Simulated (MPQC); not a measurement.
# CH4Si (SMILES C[SiH]) at B3LYP-star/STO-2G

What is the energy difference between two shapes of CH4Si at B3LYP*/STO-2G? 

Program for the calculation: MPQC 2.3.1.

2 further runs of the same task are left out: 1 that didn't finish, 1 set aside as unsound or not needed.

## (1) Starting point

CH4Si has 6 atoms, charge 0, and is taken as a singlet. As SMILES, `C[SiH]`. The shape is that of a PBE0-D4/def2-TZVP optimisation.

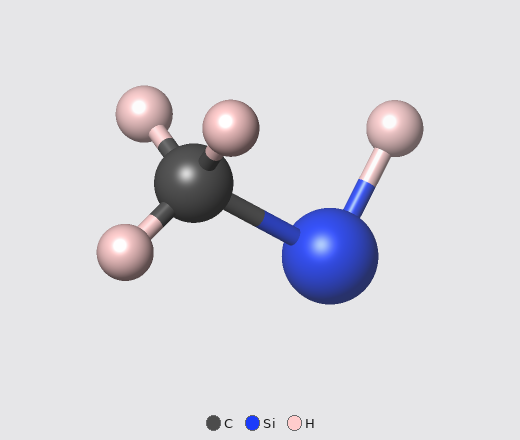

The structure, seen from a chosen angle (carbon dark grey, silicon blue, hydrogen pink).

## (2) Energy and forces at B3LYP-star/STO-2G

job.in

```
% emacs should use -*- KeyVal -*- mode
molecule<Molecule>: (
    symmetry = c1
    unit = angstrom
    { atoms geometry } = {
        C  [ -0.093500    -0.366000    -0.370300 ]
        Si [ 0.917300     0.209800     1.122300 ]
        H  [ -1.156900    -0.410100    -0.102200 ]
        H  [ 0.215000    -1.335600    -0.763000 ]
        H  [ -0.024000     0.382000    -1.170800 ]
        H  [ 0.142200     1.520000     1.284000 ]
    }
)
basis<GaussianBasisSet>: (
    name = "STO-2G"
    molecule = $:molecule
)
mpqc: (
    checkpoint = no
    savestate = no
    restart = no
    do_energy = yes
    do_gradient = yes
    optimize = no
    mole<CLKS>: (
        molecule = $:molecule
        basis = $:basis
        total_charge = 0
        memory = 1000000000
        print_evals = yes
        print_npa = yes
        maxiter = 100
        functional<SumDenFunctional>: (
            a0 = 0.15
            coefs = [ 0.85 0.72 0.19 0.81 ]
            funcs: [ <SlaterXFunctional>: () <Becke88XFunctional>: () <VWN1LCFunctional>: ( rpa = yes ) <LYPCFunctional>: () ]
        )
        integrator<RadialAngularIntegrator>: ( grid = xfine )
        guess_wavefunction<CLHF>: (
            molecule = $:molecule
            total_charge = 0
            memory = 1000000000
            value_accuracy = 1e-3
            basis<GaussianBasisSet>: (
                name = "STO-3G"
                molecule = $:molecule
            )
        )
    )
)
```

The run is started by

```bash
$ mpqc -o job.out job.in
```

The program printed:

```text
MPQC: Massively Parallel Quantum Chemistry
[...]
      CLSCF::init: total charge = 0
[...]
      nbasis = 18
[...]
      iter     1 energy = -324.8179699139 delta = 4.72299e-01
[...]
  Integrated electron density error = -0.000145360762
  iter     1 energy = -316.7592347180 delta = 4.80723e-01
  Integrated electron density error = 0.000029952245
  iter     2 energy = -316.7798459835 delta = 3.33587e-02
[...]
  Integrated electron density error = 0.000000029542
  iter    10 energy = -316.7840445630 delta = 5.59374e-07
  Integrated electron density error = 0.000000029542
  iter    11 energy = -316.7840445629 delta = 1.60594e-07
  Integrated electron density error = 0.000000029542
  iter    12 energy = -316.7840445629 delta = 1.45940e-08
[...]
  LUMO is    13   A =  -0.037390
  total scf energy = -316.7840445629
[...]
  Integrated electron density error = 0.000000029649
  Total Gradient:
[...]
Value of the MolecularEnergy: -316.7840445629
  Gradient of the MolecularEnergy:
      1    0.0037677034
      2   -0.0016472722
      3    0.0028862680
      4   -0.0155493891
      5   -0.0021763638
      6   -0.0180201418
      7    0.0111535887
      8    0.0021645104
      9   -0.0014039087
     10   -0.0018335034
     11    0.0099905719
     12    0.0054278466
[...]
        symmetry = c1
[...]
```

Wall time 4.2 s (1 thread of Arm Neoverse V2, shared host).

## (3) The distorted shape, same level

input.in

```
% emacs should use -*- KeyVal -*- mode
molecule<Molecule>: (
  symmetry = c1
  unit = angstrom
  { atoms geometry } = {
    C  [ -0.005336    -0.343016    -0.438005 ]
    Si [ 0.872906     0.253586     1.041666 ]
    H  [ -1.122008    -0.396608    -0.169182 ]
    H  [ 0.213767    -1.364753    -0.785929 ]
    H  [ -0.063929     0.476521    -1.123592 ]
    H  [ 0.153682     1.447675     1.265947 ]
  }
)
basis<GaussianBasisSet>: (
  name = "STO-2G"
  molecule = $:molecule
)
mpqc: (
  checkpoint = no
  savestate = no
  restart = no
  do_energy = yes
  do_gradient = yes
  optimize = no
  mole<CLKS>: (
    molecule = $:molecule
    basis = $:basis
    total_charge = 0
    memory = 1000000000
    print_evals = yes
    print_npa = yes
    maxiter = 100
    functional<SumDenFunctional>: (
      a0 = 0.15
      coefs = [ 0.85 0.72 0.19 0.81 ]
      funcs: [ <SlaterXFunctional>: () <Becke88XFunctional>: () <VWN1LCFunctional>: ( rpa = yes ) <LYPCFunctional>: () ]
    )
    integrator<RadialAngularIntegrator>: ( grid = xfine )
    guess_wavefunction<CLHF>: (
      molecule = $:molecule
      total_charge = 0
      memory = 1000000000
      value_accuracy = 1e-3
      basis<GaussianBasisSet>: (
        name = "STO-3G"
        molecule = $:molecule
      )
    )
  )
)
```

The run is started by

```bash
$ mpqc input.in > input.out
```

The program printed:

```text
MPQC: Massively Parallel Quantum Chemistry
[...]
      CLSCF::init: total charge = 0
[...]
      nbasis = 18
[...]
      iter     1 energy = -324.7954139769 delta = 4.71751e-01
[...]
  Integrated electron density error = -0.000457456258
  iter     1 energy = -316.7370728213 delta = 4.80913e-01
  Integrated electron density error = 0.000082398127
  iter     2 energy = -316.7581538110 delta = 3.15619e-02
[...]
  Integrated electron density error = 0.000000295373
  iter    11 energy = -316.7612304637 delta = 2.77137e-07
  Integrated electron density error = 0.000000295372
  iter    12 energy = -316.7612304635 delta = 2.74456e-08
  Integrated electron density error = 0.000000295372
  iter    13 energy = -316.7612304636 delta = 1.11057e-08
[...]
  LUMO is    13   A =  -0.031167
  total scf energy = -316.7612304636
[...]
  Integrated electron density error = 0.000000295534
  Total Gradient:
[...]
Value of the MolecularEnergy: -316.7612304636
  Gradient of the MolecularEnergy:
      1    0.0777475305
      2    0.0270943498
      3   -0.0103757391
      4   -0.0734498453
      5    0.0478956263
      6   -0.0451773445
      7   -0.0222917478
      8    0.0014022452
      9   -0.0007922720
     10   -0.0114896747
     11   -0.0076923772
     12    0.0149963011
[...]
        symmetry = c1
[...]
```

Run time: 4.5 s. Hardware: 1 thread of Arm Neoverse V2, shared host.

## (4) What came out

Level: B3LYP*/STO-2G.

| quantity | value |
| --- | --- |
| first shape: total energy | -316.78404 Eh |
| first shape: HOMO energy | -4.00 eV |
| first shape: LUMO energy | -1.02 eV |
| first shape: HOMO–LUMO gap | 2.98 eV |
| first shape: largest force on an atom | 1.229 eV/Å |
| distorted shape: total energy | -316.76123 Eh |
| distorted shape: HOMO energy | -3.64 eV |
| distorted shape: LUMO energy | -0.85 eV |
| distorted shape: HOMO–LUMO gap | 2.79 eV |
| distorted shape: largest force on an atom | 5.072 eV/Å |
| energy change with the atoms displaced | 0.621 eV |

**Reading.** With the atoms displaced the energy rises by 0.62 eV (14.3 kcal/mol). The first shape isn't relaxed at this level, so the change isn't measured from a minimum. The minimal basis adds a large error of its own. The largest force (first shape) is 1.23 eV/Å: the shape isn't a stationary point for this species at this level.
